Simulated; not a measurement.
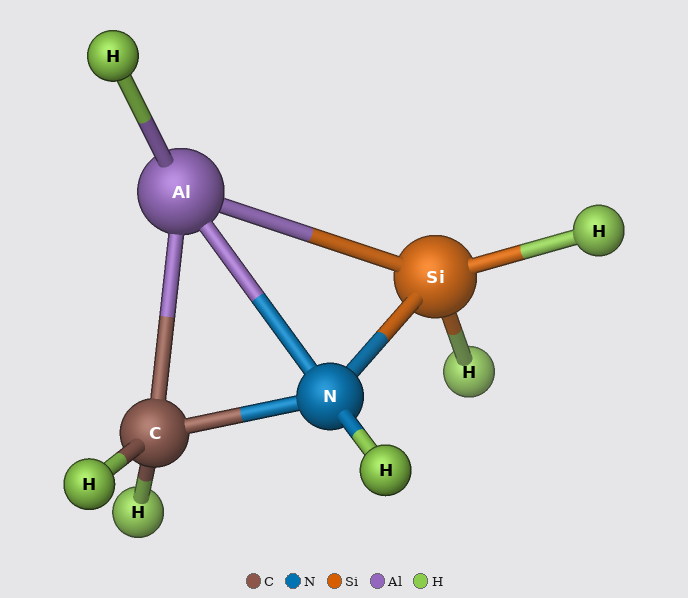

The picture shows the input geometry.

Input:

```yaml
crystal:
  periodic: [false, false, false]
  atoms:
    - {symbol: C, position_ang: [-0.806236, 0.780551, -0.670115]}
    - {symbol: N, position_ang: [0.118547, 0.515567, 0.462846]}
    - {symbol: Si, position_ang: [0.263711, -1.226710, 0.871146]}
    - {symbol: Al, position_ang: [0.582323, -0.438131, -1.317499]}
    - {symbol: H, position_ang: [-1.848590, 0.531848, -0.471560]}
    - {symbol: H, position_ang: [-0.716298, 1.814202, -1.007129]}
    - {symbol: H, position_ang: [0.319262, 1.283012, 1.089832]}
    - {symbol: H, position_ang: [-0.967113, -1.788058, 1.507317]}
    - {symbol: H, position_ang: [1.364444, -1.327098, 1.869898]}
    - {symbol: H, position_ang: [1.773051, -0.196283, -2.331636]}
basis:
  gaussian: {orbitals: "6-31G*"}
hamiltonian: {xc: {name: PBE}}
md: {timestep: 1 fs, n_steps: 30, ensemble: nve, temperature: 500, initial_velocities: maxwell_boltzmann, seed: 981}
```

It was started with:

```sh
dft run in.yaml --threads 2 --pin off --events-out ev --progress --plain --max-ram 4352MiB
```

Result (its end):

```
mean field -17086.00464557 eV, -627.8990894147 hartree, gradient 2.6e-5 eV, S^2 0.000000; 1 other end points of the search recorded, 0 dependent functions left out
the calculation of the forces begins
reference -17086.00468718 eV, -627.8990909440 hartree; 23, 23 occupied and 57, 57 virtual orbitals, 1021 factors
md step    30: t =    30.00 fs  T =   274.8 K  F+E_penalty+E_count = -17086.00464557 eV  E_kin = 0.284182 eV  conserved = -17085.72046392 eV  (31 SCF iters)
Total energy: -17086.00468718 eV, -627.8990909440 hartree
Atom 0 at    -0.801271     0.820159    -0.620811 Å, force    -0.869222    -0.518080    -0.290487 eV/Å
Atom 1 at     0.083111     0.572735     0.496646 Å, force     0.124510    -0.090339     0.226323 eV/Å
Atom 2 at     0.278616    -1.249574     0.880779 Å, force     0.077024     0.909300     0.262783 eV/Å
Atom 3 at     0.576264    -0.482236    -1.382278 Å, force     0.347943     0.490334    -0.053120 eV/Å
Atom 4 at    -1.817348     0.366516    -0.440723 Å, force     0.596939     0.779780    -0.275433 eV/Å
Atom 5 at    -0.784574     1.848178    -1.055014 Å, force    -0.102105    -0.528252     0.386176 eV/Å
Atom 6 at     0.665941     1.358957     0.828119 Å, force    -0.199122    -0.527299    -0.045785 eV/Å
Atom 7 at    -0.995733    -1.785124     1.455785 Å, force    -0.355689    -0.056045    -0.203096 eV/Å
Atom 8 at     1.093525    -1.205325     2.132835 Å, force     0.510741    -0.097599    -0.039529 eV/Å
Atom 9 at     1.943081     0.285680    -1.855882 Å, force    -0.131018    -0.361800     0.032167 eV/Å
Dipole moment:    -0.056383     0.183768     0.071169 e Å
```

Self-consistency was reached.

Timing: the run behind this (10 atoms in its input) took 42 s (wall time) on 2 threads of Arm Neoverse V2. The host was shared, and the program was a development build.
